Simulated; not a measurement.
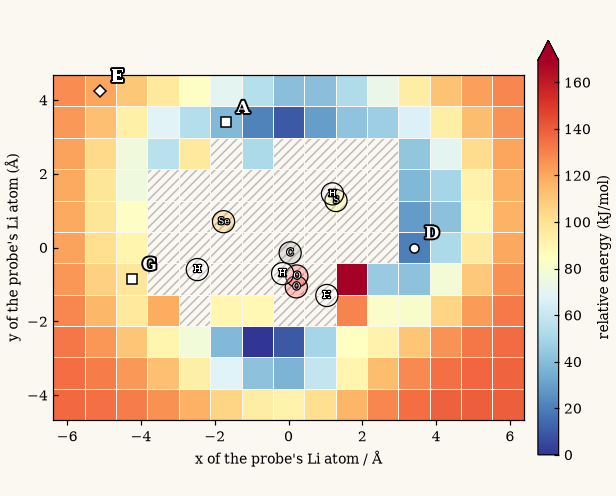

CH₄O₂SSe (SMILES OC(O)(S)[SeH]) with the probe Li+. 
- The probe is moved over the molecule's main plane.
- First axis: x of the probe's Li atom. Second axis: y of the probe's Li atom.
- Nothing is relaxed (molecule and probe rigid).
- The grid has 15 × 11 points. At 38 points there is no value (left out of the scan, as a rule where atoms come close).
- Points are written as (first, second).
- All energies are given in kJ/mol relative to the lowest grid point.
- Energies and slopes of some neighbouring points disagree (a jump in structure or state, or too coarse a mesh).
- These are results of RKS B3LYP-D4/def2-SVP, not measurements.

In the figure: one coloured cell a grid point, labelled circles for the molecule's atoms, projected on the plane, one colour for all values above the top of the scale, hatched blanks where no value was computed, lettered points.

Is D the lowest point of the computed grid?

No. D lies 20 kJ/mol above the lowest grid point, which is at (−0.85 Å, −2.55 Å) [nearest 1 O at 2.09 Å].

Rank the lettered points by energy, lowest first.

D (20 kJ/mol), A (39 kJ/mol), G (97 kJ/mol), E (121 kJ/mol).

Timing: a run of the calculation behind this (10 atoms in its input) took 20 min of wall time on one thread of Intel Xeon Platinum 8259CL (Skylake/Cascade Lake). Command: `dft run input.yaml --threads 1 --pin off --max-ram 2560MiB --backend cpu --events-out ev --progress --plain --runs-dir out`. The host was shared with other jobs. The program was a development build.
